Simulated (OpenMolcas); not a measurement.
A ladder of methods for CH6O2Si (SMILES C[SiH](O)O)

The species is CH6O2Si (10 atoms), meant as a singlet with charge 0. As SMILES, `C[SiH](O)O`. The coordinates come from a PBE0-D4/def2-TZVP relaxation. This is one conformer, not always the lowest.

Each level gives the HOMO–LUMO gap (eV). The values are calculated.

```json
{"level": "SVWN5/cc-pVDZ", "kind": "LDA", "program": "OpenMolcas", "value (eV)": "7.21", "CPU time": "28 s"}
{"level": "BLYP/cc-pVDZ", "kind": "GGA", "program": "OpenMolcas", "value (eV)": "7.09", "CPU time": "39 s"}
{"level": "PBE/cc-pVDZ", "kind": "GGA", "program": "OpenMolcas", "value (eV)": "7.25", "CPU time": "40 s"}
{"level": "revPBE/cc-pVDZ", "kind": "GGA", "program": "OpenMolcas", "value (eV)": "7.28", "CPU time": "39 s"}
{"level": "M06-L/cc-pVDZ", "kind": "meta-GGA", "program": "OpenMolcas", "value (eV)": "8.38", "CPU time": "49 s"}
{"level": "BHLYP/cc-pVDZ", "kind": "global hybrid", "program": "OpenMolcas", "value (eV)": "11.96", "CPU time": "37 s"}
{"level": "M06-2X/cc-pVDZ", "kind": "hybrid meta-GGA", "program": "OpenMolcas", "value (eV)": "11.86", "CPU time": "49 s"}
{"level": "PBE0/cc-pVDZ", "kind": "global hybrid", "program": "OpenMolcas", "value (eV)": "9.79", "CPU time": "38 s"}
```

The values span 7.09 to 11.96 eV. Orbital gaps aren't excitation energies; they tend to grow with the share of exact exchange. Times are those of the runs behind each value, whatever else they computed, on shared processors: orders of magnitude only.

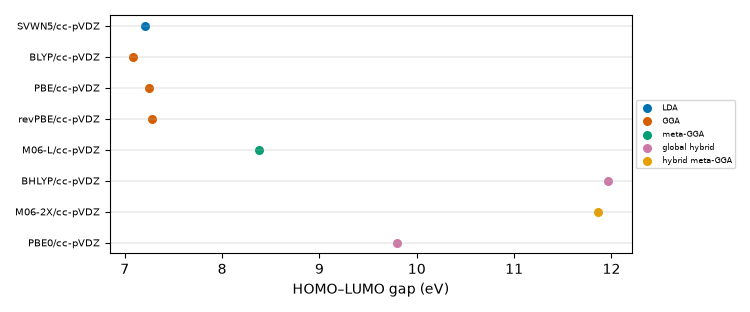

The values of the table, level by level.

Hardware for the timed runs behind this: one thread of Intel Xeon Platinum 8375C (Ice Lake). The hosts were shared with other jobs.
